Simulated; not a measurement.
# F3GeH3Si: what the fields show

Input file:

```
crystal:
  periodic: [false, false, false]
  atoms:
    - {symbol: F, position_ang: [1.396158, -1.075252, 1.607916]}
    - {symbol: Ge, position_ang: [0.455431, -0.988792, 0.171229]}
    - {symbol: F, position_ang: [-0.699058, -2.253687, 0.325275]}
    - {symbol: F, position_ang: [1.514445, -1.510650, -1.078835]}
    - {symbol: Si, position_ang: [-0.511669, 1.150784, -0.217367]}
    - {symbol: H, position_ang: [-1.385120, 1.447760, 0.940185]}
    - {symbol: H, position_ang: [0.604039, 2.117327, -0.326781]}
    - {symbol: H, position_ang: [-1.282327, 1.055310, -1.477521]}
basis:
  gaussian: {orbitals: def2-TZVPP}
hamiltonian: {xc: pbe0, dispersion: d4}
output: {orbitals: {seedname: orbitals}}
```

Command:

```sh
dft run in.yaml --threads 4 --pin off --events-out ev --progress --plain --max-ram 10444MiB
```

Geometry: PBE0-D4/def2-TZVP.

All numbers below come from an electronic-structure code, RKS PBE0-D4/def2-TZVPP.

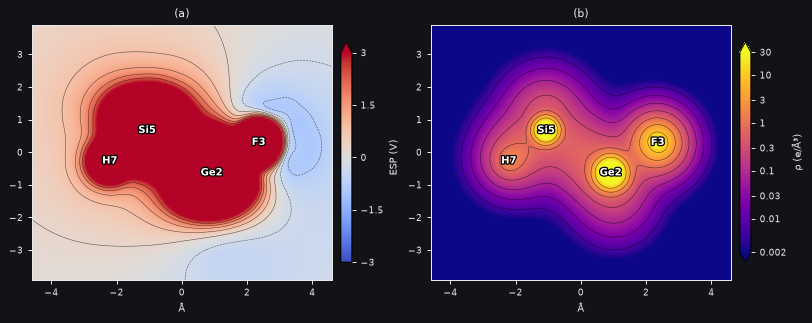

Figure 1. (a) electrostatic potential; (b) total electron density on the plane of atoms F3, Ge2 and Si5.

**Read the bonding off the picture.**

The plane passes through Ge, F, Si and H nuclei. Ge–F (1.72 Å): ρ is about 1 e/Å³ halfway. Si–Ge (2.38 Å): ρ at the midpoint is about 0.62 e/Å³. Si–H (1.48 Å): the density is about 0.83 e/Å³ at the midpoint. In this plane, outside the dense part of the molecule, the potential is most negative (−1.0 V) near F3.

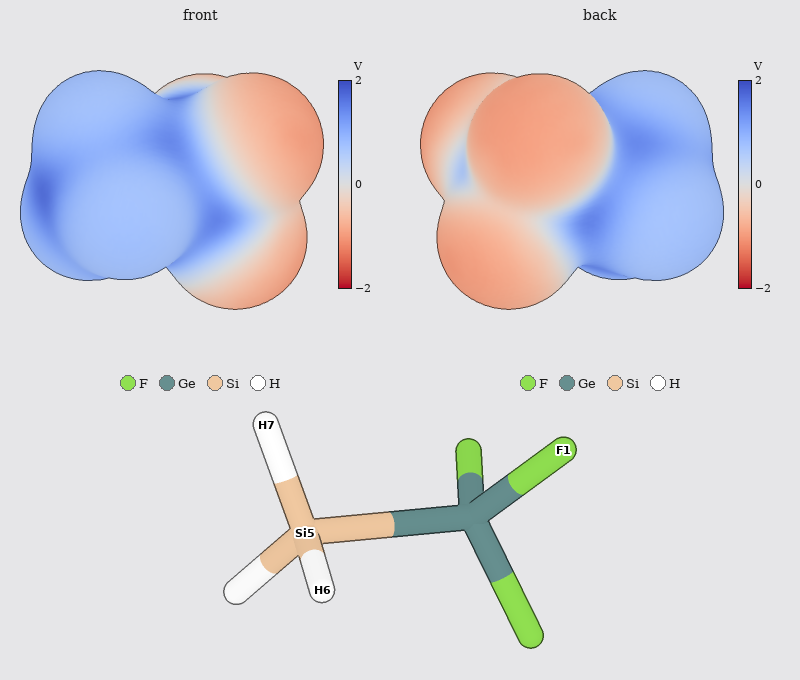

Figure 2. The electrostatic potential painted on the density surface at 0.001 e/bohr³, seen from the front and from behind; red is negative and blue positive. The bare structure is drawn below in the same view.

**Which sites attract a positive test charge, and which a negative one?**

A positive charge is drawn to the negative regions and a negative charge to the positive ones. The most negative region (about −1.0 V, or −23 kcal/mol for a unit charge) lies over F1, F3 and F4, the most positive (about +1.6 V, or +37 kcal/mol for a unit charge) over Si5.

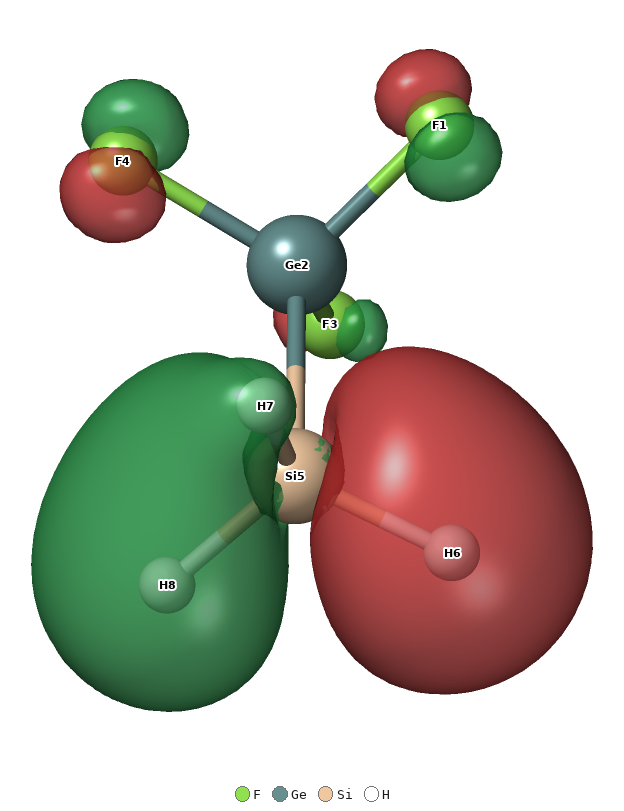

Figure 3. The HOMO−1 at ±0.08 Å⁻³ᐟ² (green and red are the two phases), seen at an oblique angle.

**Where does this orbital lie, and at what energy?**

Its weight (Hirshfeld) is mainly on Si5 (about 45 %), H6 (about 30 %) and H8 (about 20 %). It is one of a degenerate set, so its orientation is arbitrary. Its energy is −11.05 eV.

The PBE0-D4/def2-TZVPP single point behind this (8 atoms in its input) took 3 s on 4 threads of Arm Neoverse V1. The host was shared with other jobs. The program was a development build.
